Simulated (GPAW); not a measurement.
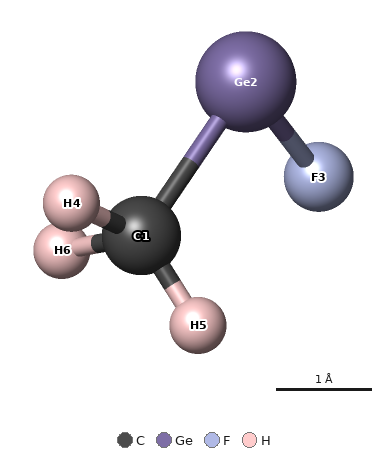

**Figure 1.** The structure as given in the input (ball-and-stick view, seen at a tilt; atoms are numbered from 1 in the order of the input). Sticks mark near contacts. Bond lengths as drawn: C–Ge 2.06 Å, C–H 1.12 to 1.31 Å and F–Ge 1.95 Å.

## Property calculation of CH$_{3}$FGe (part 1 of 2)

The run: property calculation of CH$_{3}$FGe. Method and program: RPBE/dzp, dispersion D3(0), scalar-relativistic datasets (GPAW 26.7.0).

The atoms were displaced at random from an optimised geometry.

Log
```
__  _  _
 | _ |_)|_||  |
 |__||  | ||/\| - 26.7.0

units:  Angstrom and eV
cores:  1
OpenMP: False

Versions:
  Python: 3.12.14
  ASE:    3.29.0
  Numpy:  2.5.5
  Scipy:  1.18.1
  Libxc:  7.0.0

        _gpaw.cpython-312-aarch64-linux-gnu.so

Input parameters:
  mode=LCAO(),
  basis={'default': 'dzp'},
  h=0.18,
  maxiter=120,
  xc=XC(name='RPBE')
          .---------------------------------.
         /|                                 |
        / |                                 |
       /  |                                 |
      /   |                                 |
     /    |                                 |
    /     |                                 |
   /      |                                 |
  /       |                                 |
 *        |                                 |
 |        |                                 |
 |        |                                 |
 |        |        H  CH  Ge                |
 |        |            F                    |
 |        |          H                      |
 |        |                                 |
 |        |                                 |
 |        .---------------------------------.
 |       /                                 /
 |      /                                 /
 |     /                                 /
 |    /                                 /
 |   /                                 /
 |  /                                 /
 | /                                 /
 |/                                 /
 *---------------------------------*

Atoms  # Å, Bohr magnetons
|   | symbol |        x |        y |        z |    initial magnetic moments |
|---|--------|----------|----------|----------|-----------------------------|
| 0 |      C | 6.541003 | 7.690643 | 7.276113 | ( 0.0000,  0.0000,  0.0000) |
| 1 |     Ge | 8.340334 | 6.937397 | 7.928726 | ( 0.0000,  0.0000,  0.0000) |
| 2 |      F | 7.672969 | 5.106775 | 7.917698 | ( 0.0000,  0.0000,  0.0000) |
| 3 |      H | 6.654070 | 8.893225 | 7.054883 | ( 0.0000,  0.0000,  0.0000) |
| 4 |      H | 5.659667 | 7.294619 | 7.841788 | ( 0.0000,  0.0000,  0.0000) |
| 5 |      H | 6.465280 | 7.184709 | 6.071274 | ( 0.0000,  0.0000,  0.0000) |

Unit cell  # Å
| periodic |         x |         y |         z |   lengths |    angles |
|----------|-----------|-----------|-----------|-----------|-----------|
|       no | 14.000000 |  0.000000 |  0.000000 | 14.000000 | 90.000000 |
|       no |  0.000000 | 14.000000 |  0.000000 | 14.000000 | 90.000000 |
|       no |  0.000000 |  0.000000 | 14.000000 | 14.000000 | 90.000000 |

Number of symmetries: 1
Symmetry operations  # r_c * U_cc + t_c -> r_c
|   | kind |            matrix            |
|---|------|------------------------------|
| 0 |  E   |  1, 0, 0,  0, 1, 0,  0, 0, 1 |

BZ-sampling:
  Number of BZ points: 1
  Number of IBZ points: 1

  Monkhorst-Pack size: [1, 1, 1]
  Monkhorst-Pack shift: [0, 0, 0]

K-points  # in reciprocal-cell coordinates
|   |                                coordinates |     weight |
|---|--------------------------------------------|------------|
| 0 | (  0.00000000,   0.00000000,   0.00000000) | 1.00000000 |

basis functions: 54
Spin-components: 1 (collinear spins)
Bands:           15
Projectors:      24
Spin-degeneracy: 2
Datatype:        <class 'float'>

  Storage: CPU
  Wave functions: 6_480 bytes (6_480 per core)

Parallelization:
  kpt:    1
  domain: 1
  band:   1

Density:
  Valence electrons: 18.0
  Components: 1
  Grid points: [76 76 76]
  Charge: 0.0  # |e|

Potential:
  Grid points: [76 76 76]

species:
  C:
    name:    Carbon
    Z:       6.0
    valence: 4
    core:    2
    charge:  0.0  # [|e|]
    file:    C.RPBE.gz
    compensation charges:
      type: gauss
      rc: 0.20  # [Å]
      lmax: 2
    cutoffs:
      filter: 1.14  # [Å]
      core: 1.14  # [Å]
    projectors
    | kind |    occ | energy [eV] | rcut [Å] |
    |------|--------|-------------|----------|
    |   2s |  2.000 |     -13.815 |    0.635 |
    |   2p |  2.000 |      -5.254 |    0.635 |
    |    s |        |      13.396 |    0.635 |
    |    p |        |      21.957 |    0.635 |
    |    d |        |       0.000 |    0.635 |

    LCAO basis set for C:
      Name: dzp
      File: C.dzp.basis.gz
      Number of radial functions: 5
      Number of spherical harmonics: 13
        l=0, rc=5.5469 Bohr: 2s-sz confined orbital
        l=1, rc=6.6719 Bohr: 2p-sz confined orbital
        l=0, rc=3.0312 Bohr: 2s-dz split-valence wave
        l=1, rc=3.7500 Bohr: 2p-dz split-valence wave
        l=2, rc=6.6719 Bohr: d-type Gaussian polarization
      Number of RI-basis functions 0

  Ge:
    name:    Germanium
    Z:       32.0
    valence: 4
    core:    28
    charge:  0.0  # [|e|]
    file:    Ge.RPBE.gz
    compensation charges:
      type: gauss
      rc: 0.32  # [Å]
      lmax: 2
    cutoffs:
      filter: 1.77  # [Å]
      core: 3.42  # [Å]
    projectors
    | kind |    occ | energy [eV] | rcut [Å] |
    |------|--------|-------------|----------|
    |   4s |  2.000 |     -11.662 |    1.005 |
    |   4p |  2.000 |      -3.859 |    1.005 |
    |    s |        |      15.549 |    1.005 |
    |    p |        |      23.352 |    1.005 |
    |    d |        |       0.000 |    1.005 |

    LCAO basis set for Ge:
      Name: dzp
      File: Ge.dzp.basis.gz
      Number of radial functions: 5
      Number of spherical harmonics: 13
        l=0, rc=6.6406 Bohr: 4s-sz confined orbital
        l=1, rc=8.9688 Bohr: 4p-sz confined orbital
        l=0, rc=3.7500 Bohr: 4s-dz split-valence wave
        l=1, rc=5.3281 Bohr: 4p-dz split-valence wave
        l=2, rc=8.9688 Bohr: d-type Gaussian polarization
      Number of RI-basis functions 0

  F:
    name:    Fluorine
    Z:       9.0
    valence: 7
    core:    2
    charge:  0.0  # [|e|]
    file:    F.RPBE.gz
    compensation charges:
      type: gauss
      rc: 0.20  # [Å]
      lmax: 2
    cutoffs:
      filter: 1.14  # [Å]
      core: 0.74  # [Å]
    projectors
    | kind |    occ | energy [eV] | rcut [Å] |
    |------|--------|-------------|----------|
    |   2s |  2.000 |     -29.979 |    0.635 |
    |   2p |  5.000 |     -11.057 |    0.635 |
    |    s |        |      -2.768 |    0.635 |
    |    p |        |      16.154 |    0.635 |
    |    d |        |       0.000 |    0.635 |

    LCAO basis set for F:
      Name: dzp
      File: F.dzp.basis.gz
      Number of radial functions: 5
      Number of spherical harmonics: 13
        l=0, rc=3.8594 Bohr: 2s-sz confined orbital
        l=1, rc=4.8750 Bohr: 2p-sz confined orbital
        l=0, rc=2.0156 Bohr: 2s-dz split-valence wave
        l=1, rc=2.6094 Bohr: 2p-dz split-valence wave
        l=2, rc=4.8750 Bohr: d-type Gaussian polarization
      Number of RI-basis functions 0

  H:
    name:    Hydrogen
    Z:       1.0
    valence: 1
    core:    0
    charge:  0.0  # [|e|]
    file:    H.RPBE.gz
    compensation charges:
      type: gauss
      rc: 0.15  # [Å]
      lmax: 2
    cutoffs:
      filter: 0.85  # [Å]
      core: 0.53  # [Å]
    projectors
    | kind |    occ | energy [eV] | rcut [Å] |
    |------|--------|-------------|----------|
    |   1s |  1.000 |      -6.572 |    0.476 |
    |    s |        |      20.639 |    0.476 |
    |    p |        |       0.000 |    0.476 |

    LCAO basis set for H:
      Name: dzp
      File: H.dzp.basis.gz
      Number of radial functions: 3
      Number of spherical harmonics: 5
        l=0, rc=6.4219 Bohr: 1s-sz confined orbital
        l=0, rc=3.6094 Bohr: 1s-dz split-valence wave
        l=1, rc=6.4219 Bohr: p-type Gaussian polarization
      Number of RI-basis functions 0

Reference energy: -60887.463695  # eV

eigensolver:
  <gpaw.new.lcao.eigensolver.LCAOEigensolver object at 0xe4bd1524ee10>
density mixing:
  MSR1-Mixer
  Pratt-step length: 0.05
  Maximum mixing coefficient: 0.75
  Old densities: 10
  SVD Regularization: 0.005
  Good broyden scale: 1.0
  Trust region scale: 1.0
  Backstep threshold: 4.0
  History deletion threshold: 6.0
  Fourier metric: weight=20.0, sigma=0.015

occupation numbers:
  # Zero width

FastPoissonSolver using
    Stencil: 6*3+1=19 point O(h^6) finite-difference Laplacian
    FFT axes: []
    FST axes: [np.int64(0), np.int64(1), np.int64(2)]

xc functional:
  name: RPBE with 2 nearest neighbor stencil
interpolation: tri-quintic # 5. degree polynomial

          .---------------------------------.
         /|                                 |
        / |                                 |
       /  |                                 |
      /   |                                 |
     /    |                                 |
    /     |                                 |
   /      |                                 |
  /       |                                 |
 *        |                                 |
 |        |                                 |
 |        |                                 |
 |        |        H  CH  Ge                |
 |        |            F                    |
 |        |          H                      |
 |        |                                 |
 |        |                                 |
 |        .---------------------------------.
 |       /                                 /
 |      /                                 /
 |     /                                 /
 |    /                                 /
 |   /                                 /
 |  /                                 /
 | /                                 /
 |/                                 /
 *---------------------------------*

Atoms  # Å, Bohr magnetons
|   | symbol |        x |        y |        z |    initial magnetic moments |
|---|--------|----------|----------|----------|-----------------------------|
| 0 |      C | 6.541003 | 7.690643 | 7.276113 | ( 0.0000,  0.0000,  0.0000) |
| 1 |     Ge | 8.340334 | 6.937397 | 7.928726 | ( 0.0000,  0.0000,  0.0000) |
| 2 |      F | 7.672969 | 5.106775 | 7.917698 | ( 0.0000,  0.0000,  0.0000) |
| 3 |      H | 6.654070 | 8.893225 | 7.054883 | ( 0.0000,  0.0000,  0.0000) |
| 4 |      H | 5.659667 | 7.294619 | 7.841788 | ( 0.0000,  0.0000,  0.0000) |
| 5 |      H | 6.465280 | 7.184709 | 6.071274 | ( 0.0000,  0.0000,  0.0000) |

Unit cell  # Å
| periodic |         x |         y |         z |   lengths |    angles |
|----------|-----------|-----------|-----------|-----------|-----------|
|       no | 14.000000 |  0.000000 |  0.000000 | 14.000000 | 90.000000 |
|       no |  0.000000 | 14.000000 |  0.000000 | 14.000000 | 90.000000 |
|       no |  0.000000 |  0.000000 | 14.000000 | 14.000000 | 90.000000 |
```

Run time: the GPAW run behind this (6 atoms in its input) took 19 s of wall time on one thread of Arm Neoverse V1. The host was shared, so the time is rough.
